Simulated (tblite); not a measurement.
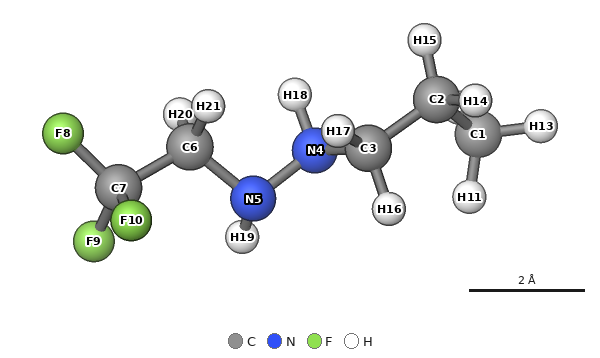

Fig. 1: The input geometry (ball-and-stick view, seen at a tilt; atoms are numbered from 1 in the order of the input). Bond lengths as drawn: C–C 1.49 to 1.52 Å, C–F 1.38 to 1.40 Å, C–H 1.08 to 1.13 Å, C–N 1.45 to 1.46 Å, H–N 1.04 to 1.05 Å and N–N 1.43 Å.

Geometry relaxation of C$_{5}$H$_{11}$F$_{3}$N$_{2}$ (part 1 of 2)

The run: geometry relaxation of C$_{5}$H$_{11}$F$_{3}$N$_{2}$. Method and program: GFN2-xTB geometry optimisation, gas phase (tblite 0.8.0).

## Input file
```
{"job": {"kind": "relax", "xc": "GFN2-xTB", "basis": "xTB"}, "charge": 0, "multiplicity": 1}
C      3.110100    -0.304000    -0.142000
C      2.249500     0.910100     0.184000
C      0.942300     0.404200     0.701800
N      0.212800    -0.394900    -0.271100
N     -1.004100    -0.795000     0.364800
C     -2.036800    -0.000100    -0.274800
C     -3.415000    -0.287600     0.272300
F     -4.304700     0.526500    -0.392400
F     -3.776800    -1.609600     0.135500
F     -3.477800     0.126400     1.609900
H      2.850000    -1.171300     0.504200
H      2.983900    -0.592800    -1.205300
H      4.172800    -0.069700     0.083300
H      2.756000     1.506300     0.975800
H      2.188000     1.539400    -0.697000
H      1.160800    -0.298900     1.557500
H      0.285200     1.238000     1.088600
H     -0.005100     0.237200    -1.076100
H     -1.128200    -1.818200     0.200900
H     -1.985600    -0.195300    -1.361400
H     -1.786300     1.066500    -0.104300
```

The first line tells a small driver script what to run in tblite; the rest is the geometry in Å.

Run on 1 CPU thread, shared host.

Command:
```bash
OMP_NUM_THREADS=1 python <driver script> task.json out
```

## What the program printed
```
step      E/eV     max force
  0    -987.97551    2.115
  1    -988.21738    1.188
  2    -988.32448    0.694
  3    -988.36269    0.514
  4    -988.40711    0.511
  5    -988.43213    0.630
  6    -988.47676    0.514
  7    -988.50582    0.353
  8    -988.53138    0.305
  9    -988.54883    0.290
 10    -988.56141    0.217
 11    -988.57002    0.184
 12    -988.57758    0.191
 13    -988.58501    0.210
 14    -988.59158    0.159
 15    -988.59638    0.144
 16    -988.59977    0.131
 17    -988.60251    0.144
 18    -988.60514    0.129
 19    -988.60762    0.121
 20    -988.60991    0.135
 21    -988.61211    0.118
 22    -988.61436    0.132
 23    -988.61671    0.138
 24    -988.61924    0.180
 25    -988.62195    0.182
 26    -988.62479    0.122
 27    -988.62773    0.135
 28    -988.63058    0.134
 29    -988.63315    0.127
 30    -988.63548    0.112
 31    -988.63767    0.096
 32    -988.63977    0.092
 33    -988.64164    0.106
 34    -988.64316    0.092
 35    -988.64442    0.079
 36    -988.64570    0.091
 37    -988.64718    0.100
 38    -988.64885    0.115
 39    -988.65055    0.108
 40    -988.65221    0.118
 41    -988.65386    0.136
 42    -988.65556    0.159
 43    -988.65745    0.114
 44    -988.65952    0.073
 45    -988.66083    0.085
 46    -988.66247    0.103
 47    -988.66391    0.105
 48    -988.66508    0.083
 49    -988.66622    0.080
 50    -988.66690    0.047
 51    -988.66737    0.044
 52    -988.66783    0.054
 53    -988.66857    0.077
 54    -988.66947    0.083
 55    -988.67055    0.067
 56    -988.67157    0.063
 57    -988.67247    0.064
 58    -988.67324    0.061
 59    -988.67387    0.054
 60    -988.67436    0.057
 61    -988.67490    0.055
 62    -988.67564    0.084
 63    -988.67661    0.104
 64    -988.67749    0.097
 65    -988.67840    0.072
 66    -988.67911    0.057
 67    -988.68019    0.063
 68    -988.68088    0.067
 69    -988.68227    0.087
 70    -988.68326    0.078
 71    -988.68398    0.060
 72    -988.68432    0.041
 73    -988.68451    0.030
 74    -988.68462    0.031
 75    -988.68473    0.023
 76    -988.68487    0.024
 77    -988.68499    0.028
 78    -988.68518    0.034
 79    -988.68537    0.031
 80    -988.68556    0.027
 81    -988.68574    0.030
 82    -988.68596    0.038
 83    -988.68629    0.049
 84    -988.68674    0.054
 85    -988.68722    0.050
 86    -988.68763    0.044
 87    -988.68797    0.041
 88    -988.68829    0.037
 89    -988.68865    0.050
 90    -988.68898    0.049
 91    -988.68924    0.029
 92    -988.68944    0.032
 93    -988.68964    0.039
 94    -988.68985    0.049
 95    -988.69008    0.050
 96    -988.69032    0.037
 97    -988.69056    0.029
 98    -988.69078    0.042
 99    -988.69101    0.038
100    -988.69125    0.041
101    -988.69155    0.045
102    -988.69187    0.041
103    -988.69208    0.035
104    -988.69234    0.036
105    -988.69269    0.042
106    -988.69311    0.049
107    -988.69347    0.050
108    -988.69371    0.043
109    -988.69389    0.044
110    -988.69410    0.036
111    -988.69446    0.035
112    -988.69458    0.023
113    -988.69470    0.018
114    -988.69478    0.023
115    -988.69490    0.024
116    -988.69501    0.028
117    -988.69511    0.022
118    -988.69520    0.021
119    -988.69529    0.024
120    -988.69541    0.031
121    -988.69554    0.029
122    -988.69568    0.027
123    -988.69584    0.026
124    -988.69604    0.030
125    -988.69630    0.035
126    -988.69660    0.035
127    -988.69690    0.043
128    -988.69721    0.048
129    -988.69752    0.055
130    -988.69792    0.054
131    -988.69829    0.048
132    -988.69860    0.041
133    -988.69889    0.048
134    -988.69919    0.039
135    -988.69944    0.034
136    -988.69963    0.032
137    -988.69976    0.026
138    -988.69989    0.033
139    -988.70003    0.031
140    -988.70015    0.024
141    -988.70022    0.013
142    -988.70026    0.010
143    -988.70029    0.011
144    -988.70032    0.011
145    -988.70035    0.010
146    -988.70038    0.012
147    -988.70041    0.012
148    -988.70044    0.011
149    -988.70046    0.012
150    -988.70049    0.012
151    -988.70052    0.014
152    -988.70056    0.014
153    -988.70058    0.014
154    -988.70060    0.011
155    -988.70062    0.009
```

## Trajectory as extended XYZ (Å, eV, eV/Å), 11 of the 156 frames kept, from step=0 to step=155
```
21
Properties=species:S:1:pos:R:3:forces:R:3 step=0 energy=-987.97551
C     3.1101   -0.3040   -0.1420    0.9070  -0.5390  -0.0290
C     2.2495    0.9101    0.1840    1.0350   0.0180   0.4600
C     0.9423    0.4042    0.7018   -0.7830   0.0200   1.2710
N     0.2128   -0.3949   -0.2711    0.5210   0.5370  -0.1530
N    -1.0041   -0.7950    0.3648   -0.1780  -0.4250  -0.5890
C    -2.0368   -0.0001   -0.2748    0.2790  -0.3710   0.0790
C    -3.4150   -0.2876    0.2723   -0.4530   0.7160   0.6130
F    -4.3047    0.5265   -0.3924    0.3420  -1.1930   0.6810
F    -3.7768   -1.6096    0.1355    0.1310   1.9140   0.4490
F    -3.4778    0.1264    1.6099   -0.2630  -1.0980  -1.7890
H     2.8500   -1.1713    0.5042    0.0850   0.6140  -0.5670
H     2.9839   -0.5928   -1.2053    0.2190   0.0630   0.7860
H     4.1728   -0.0697    0.0833   -0.5570  -0.2290  -0.5110
H     2.7560    1.5063    0.9758   -0.4260  -0.2820  -0.3630
H     2.1880    1.5394   -0.6970   -0.3260   0.1440  -0.0990
H     1.1608   -0.2989    1.5575   -0.3530   0.7560  -0.6000
H     0.2852    1.2380    1.0886    0.5080  -0.4880  -0.1470
H    -0.0051    0.2372   -1.0761    0.3530  -0.7870   0.4500
H    -1.1282   -1.8182    0.2009   -0.0380   0.8550   0.0370
H    -1.9856   -0.1953   -1.3614   -0.6270   0.1350  -0.0850
H    -1.7863    1.0665   -0.1043   -0.3760  -0.3610   0.1070
21
Properties=species:S:1:pos:R:3:forces:R:3 step=16 energy=-988.59977
C     3.1846   -0.3124   -0.1506    0.0040   0.0280   0.0080
C     2.3001    0.8743    0.2306    0.0200   0.0090   0.0050
C     0.9518    0.4323    0.7914    0.0140  -0.0040  -0.0280
N     0.2752   -0.4298   -0.1660   -0.0820   0.0050   0.0290
N    -1.0340   -0.7755    0.2501   -0.0810   0.0550  -0.0870
C    -2.0945    0.0318   -0.3287   -0.0390   0.0590   0.0040
C    -3.4530   -0.2679    0.2971    0.0770  -0.0400  -0.0380
F    -4.4177    0.4404   -0.3214    0.0460  -0.0290   0.0390
F    -3.7961   -1.5577    0.1764    0.0170  -0.0160   0.0020
F    -3.5314    0.0357    1.5944    0.0670  -0.0070  -0.0400
H     2.9756   -1.1613    0.4945   -0.0100   0.0180  -0.0220
H     3.0034   -0.6066   -1.1807    0.0110  -0.0880   0.0560
H     4.2350   -0.0566   -0.0392    0.0140   0.0190  -0.0960
H     2.8034    1.4822    0.9820   -0.0320   0.0010   0.0920
H     2.1379    1.5137   -0.6414    0.0130  -0.0160  -0.0010
H     1.1001   -0.1693    1.6913   -0.0250   0.0460   0.0380
H     0.3620    1.3219    1.0658   -0.0450  -0.0400  -0.0320
H     0.2885    0.0004   -1.0927   -0.0710  -0.0530  -0.0040
H    -1.1841   -1.7642    0.0556   -0.0020   0.0470  -0.0200
H    -2.2245   -0.1039   -1.4216    0.0450  -0.0060   0.0750
H    -1.8911    1.0893   -0.1327    0.0580   0.0110   0.0190
21
Properties=species:S:1:pos:R:3:forces:R:3 step=31 energy=-988.63767
C     3.1787   -0.3125   -0.1382    0.0130  -0.0520  -0.0130
C     2.2890    0.8622    0.2564    0.0400  -0.0250   0.0190
C     0.9140    0.4320    0.7616   -0.0110   0.0230   0.0220
N     0.2643   -0.4757   -0.1700    0.0770  -0.0420  -0.0330
N    -1.0575   -0.7721    0.2115    0.0140   0.0250   0.0400
C    -2.0817    0.0903   -0.3489   -0.0450  -0.0390   0.0490
C    -3.4085   -0.2687    0.2981   -0.0580  -0.0080   0.0450
F    -4.4364    0.4038   -0.2461    0.0240   0.0190  -0.0400
F    -3.6931   -1.5726    0.1592   -0.0270   0.0090  -0.0280
F    -3.4352   -0.0065    1.6070    0.0210   0.0050   0.0040
H     3.0973   -1.1114    0.5934   -0.0110   0.0210   0.0280
H     2.8902   -0.7116   -1.1063   -0.0460  -0.0310   0.0200
H     4.2219   -0.0071   -0.1946   -0.0460   0.0500  -0.0200
H     2.7696    1.4240    1.0588   -0.0070   0.0400  -0.0050
H     2.1658    1.5381   -0.5948    0.0400  -0.0330   0.0030
H     1.0042   -0.1087    1.7065    0.0270  -0.0240  -0.0050
H     0.3174    1.3368    0.9526   -0.0690   0.0290   0.0150
H     0.3114   -0.1045   -1.1192    0.0160   0.0250  -0.0910
H    -1.2535   -1.7517    0.0140    0.0390   0.0660  -0.0470
H    -2.2067   -0.0018   -1.4447    0.0030   0.0050   0.0310
H    -1.8600    1.1347   -0.1023    0.0040  -0.0630   0.0050
21
Properties=species:S:1:pos:R:3:forces:R:3 step=46 energy=-988.66247
C     3.1577   -0.3231   -0.0974   -0.0040  -0.0390   0.0180
C     2.2895    0.8745    0.2664    0.0090  -0.0070   0.0190
C     0.8963    0.4519    0.7246   -0.0070  -0.0070   0.0340
N     0.2862   -0.4671   -0.2231    0.0090   0.0440  -0.0020
N    -1.0239   -0.8073    0.1603    0.0250  -0.0420   0.0490
C    -2.0667    0.0787   -0.3194    0.0270   0.0140   0.0030
C    -3.3963   -0.2769    0.3179   -0.0400  -0.0190   0.0150
F    -4.3900    0.4532   -0.2209   -0.0280  -0.0470   0.0290
F    -3.7175   -1.5642    0.1322   -0.0540  -0.0160  -0.0320
F    -3.4316   -0.0570    1.6345    0.0320   0.0070  -0.0250
H     3.2237   -1.0089    0.7417    0.0160   0.0020   0.0500
H     2.7183   -0.8625   -0.9312    0.0390  -0.0030  -0.0200
H     4.1629   -0.0067   -0.3680   -0.0430   0.0200  -0.0040
H     2.7492    1.4343    1.0828    0.0340   0.0210  -0.0300
H     2.2148    1.5448   -0.5938   -0.0420  -0.0210  -0.0160
H     0.9622   -0.0946    1.6687    0.0050   0.0120   0.0070
H     0.2790    1.3499    0.8989    0.0460  -0.0180  -0.0180
H     0.3285   -0.0902   -1.1733   -0.0270   0.0450  -0.0100
H    -1.2031   -1.7696   -0.1133   -0.0330  -0.0150  -0.0210
H    -2.2106    0.0545   -1.4134   -0.0260  -0.0090  -0.0700
H    -1.8374    1.1034   -0.0198    0.0610   0.0790   0.0240
21
Properties=species:S:1:pos:R:3:forces:R:3 step=62 energy=-988.67564
C     3.1662   -0.3448   -0.0557    0.0370  -0.0140   0.0110
C     2.2846    0.8594    0.2518   -0.0010  -0.0100   0.0030
C     0.8931    0.4576    0.7311   -0.0190  -0.0180   0.0080
N     0.2789   -0.4288   -0.2447   -0.0090   0.0420  -0.0190
N    -1.0243   -0.8125    0.1279    0.0300  -0.0080  -0.0260
C    -2.0716    0.0849   -0.3219   -0.0140  -0.0040   0.0250
C    -3.3946   -0.2910    0.3195   -0.0770   0.0150   0.0300
F    -4.3960    0.4649   -0.1639   -0.0370   0.0120  -0.0410
F    -3.7353   -1.5657    0.0846    0.0160  -0.0070  -0.0080
F    -3.4036   -0.1208    1.6433    0.0440  -0.0410   0.0220
H     3.3221   -0.9468    0.8359   -0.0290   0.0270   0.0090
H     2.7028   -0.9734   -0.8121    0.0100   0.0390   0.0390
H     4.1352   -0.0108   -0.4200    0.0030  -0.0230  -0.0030
H     2.7526    1.4751    1.0227   -0.0080  -0.0010  -0.0350
H     2.1836    1.4688   -0.6506    0.0190   0.0160   0.0100
H     0.9469   -0.1028    1.6675    0.0360   0.0010  -0.0250
H     0.2974    1.3685    0.9172    0.0230  -0.0450  -0.0120
H     0.2990    0.0069   -1.1718   -0.0030  -0.0360   0.0100
H    -1.1880   -1.7619   -0.2001   -0.0180   0.0190   0.0090
H    -2.2257    0.0908   -1.4167   -0.0030   0.0050   0.0020
H    -1.8325    1.0994    0.0100   -0.0010   0.0310  -0.0110
```

Timing: the GFN2-xTB geometry optimisation behind this (21 atoms in its input) took 0.96 s of wall time on one thread of Intel Xeon 6975P-C, with a peak memory of 0.18 GiB. The machine was shared with other jobs, which can slow a run.
